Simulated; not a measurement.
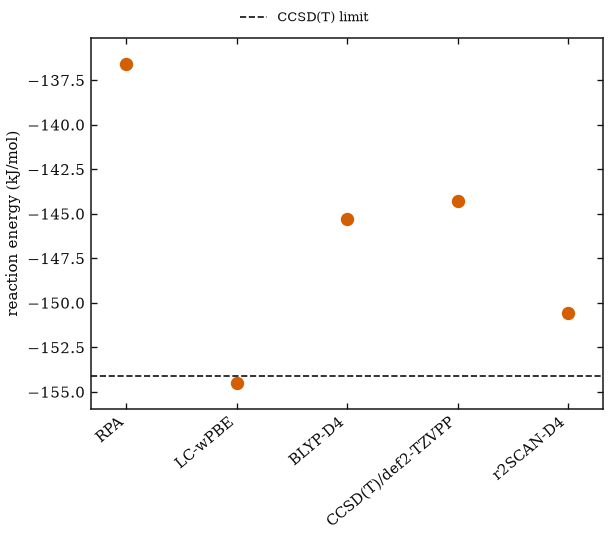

Electronic reaction energy of GaBrCl₂ ([Cl][Ga]([Cl])[Br]) + LiH ([LiH]) → GaHBrCl ([Cl][GaH][Br]) + LiCl ([Li][Cl]) (SMILES in brackets) at several levels (functionals in def2-TZVPP unless a basis is named), isolated molecules at PBE0-D4 triple-zeta geometries, minima by their frequencies, no zero-point or thermal terms. The line is frozen-core CCSD(T) at the basis limit (MP2 extrapolated from triple and quadruple zeta, plus CCSD(T) less MP2 in a smaller set). RPA holds a correlation term that converges slowly with the basis, so part of the distance to the limit is basis error. No dispersion term is added to LC-wPBE. The distance of CCSD(T)/def2-TZVPP to the limit includes basis error. The limit lies 9.8 kJ/mol from CCSD(T)/def2-TZVPP, so the line itself is uncertain by a part of that.

Which level comes closest to the line (CCSD(T) limit), and which misses most?

Closest LC-wPBE (−154.5 kJ/mol), against −154.1 kJ/mol; farthest RPA (−136.6 kJ/mol).

What range do the values span, the line included?

From −154.5 kJ/mol (LC-wPBE) to −136.6 kJ/mol (RPA).

Caveats: no scalar relativity up to krypton; outer-core shells are correlated without core-valence functions, which makes the correlated values less sure.
